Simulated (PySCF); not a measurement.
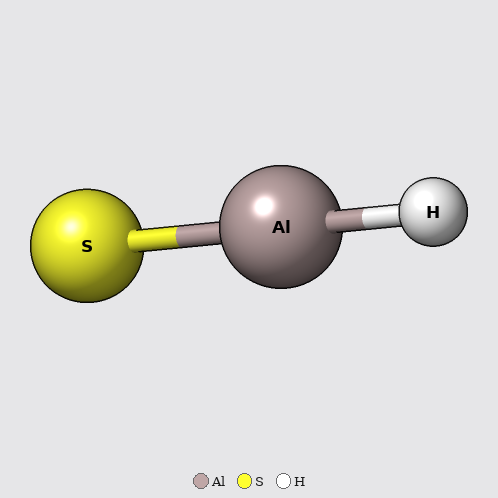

The geometry was computed by an optimisation with PBE0-D4/def2-TZVP. No frequency run is at hand to confirm it as a minimum. Method: RHF-CCSD(T), frozen core/def2-TZVPP, density fitting (PySCF 2.14.0).

Computed properties:

The species is AlHS.
- T1 diagnostic: 0.019

Cost: a run of the CCSD(T)/def2-TZVPP calculation behind this (3 atoms in its input) needed 2.2 min of wall time on 4 threads of Intel Xeon at 2.5 GHz. The host was shared with other jobs.
